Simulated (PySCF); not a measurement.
## Single-point calculation of HF

HF, computed with RKS PBE-D4/def2-TZVPP, density fitting (PySCF 2.14.0).

The geometry comes from this level: PBE0-D4/def2-TZVP.

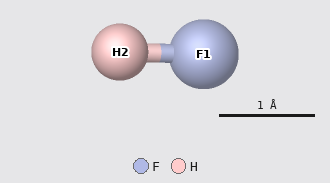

**Figure 1.** The structure (ball-and-stick view, seen at a tilt; atoms are numbered from 1 in the order of the input). Bond lengths as drawn: F–H 0.92 Å.

Input:
```python
import json, numpy as np
from pyscf import gto, scf, dft, mp, cc
EV, BOHR = 27.211386245988, 0.529177210903
mol = gto.M(atom="""
F 0.868311 0.080245 1.421493
H 1.216050 0.911108 1.609121
""", basis="def2-tzvpp", charge=0, spin=0, max_memory=7225, verbose=0)
def mean_field(mol, dm=None):
    mf = dft.RKS(mol, xc="pbe").density_fit()
    mf.conv_tol = 1e-9; mf.grids.level = 4
    mf.kernel(dm0=dm)
    if not mf.converged: mf = mf.newton().run(mf.mo_coeff, mf.mo_occ)
    assert mf.converged
    return mf
def d4(mol):
    from pyscf.dispersion.dftd4 import DFTD4Dispersion
    real = gto.M(atom=[(mol.atom_pure_symbol(i), mol.atom_coord(i)) for i in range(2)], unit='B', charge=mol.charge, spin=None, basis='def2-svp', verbose=0)
    r = DFTD4Dispersion(real, xc="pbe", atm=True).get_dispersion(grad=True); return r["energy"], r["gradient"]
def energy_and_gradient(mol, dm=None):
    mf = mean_field(mol, dm); e, g = d4(mol)
    return mf, (mf.e_tot + e) * EV, (mf.nuc_grad_method().kernel()[:2] + g) * EV / BOHR
out = {}
mf = mean_field(mol); e = d4(mol)[0]
out.update(energy=(mf.e_tot + e) * EV, converged=True, dispersion=e * EV)
out['s2'] = mf.spin_square()[0]; out['nelec'] = mol.nelec
print(f"Total energy {out['energy']:.6f} eV, <S^2> {out['s2']:.4f}")
json.dump(out, open("out.json", "w"), default=float)
```

Launch command:
```bash
OMP_NUM_THREADS=4 python run.py
```

Output:
```
Total energy -2731.847355 eV, <S^2> 0.0000
```

Summary:

```tsv
quantity	value
outcome	converged
total energy	−2731.8474 eV
dispersion energy	−0.0019 eV
hardware	4 threads of AMD EPYC, 23 GiB of memory available, shared host
wall time	1.1 s (CPU time 2.1 s)
peak memory	0.19 GiB
```
